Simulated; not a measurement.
# STM images of Pt(100)-p(2x2)-S, hollow site

Constant-current images of Pt(100)-p(2x2)-S, hollow site, simulated with PBE-D3(BJ), 12 × 12 k-points in the plane, at a sample bias of −0.7 V and +0.7 V. Heights count from the topmost atom.

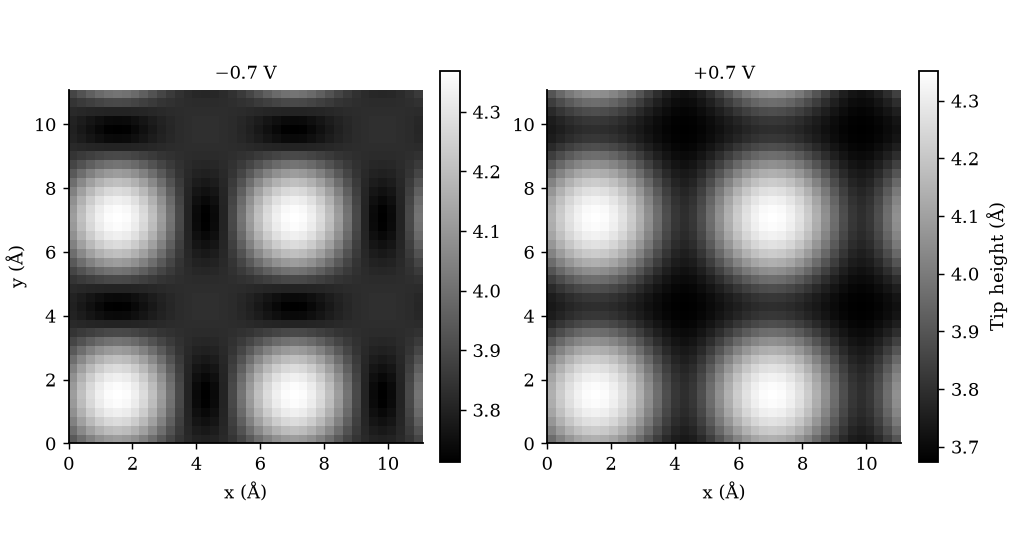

At −0.7 V, where electrons tunnel out of filled states of the sample, the tip stands highest over an S atom of the outermost layer, and its height varies by 0.66 Å. At +0.7 V, where electrons tunnel into empty states of the sample, the tip stands highest over an S atom of the outermost layer, and its height varies by 0.68 Å. Both polarities show the maximum at the same kind of site. The images rest on the density of states at the tip's centre (Tersoff–Hamann), without a real tip's shape or forces.

Cost of the run (SCF and DOS, PBE-D3(BJ), Pt16S, 17 atoms, k-mesh 12×12×1, cutoff 420 eV): 96 s of wall time on 8 threads of Arm Neoverse V2, shared host.
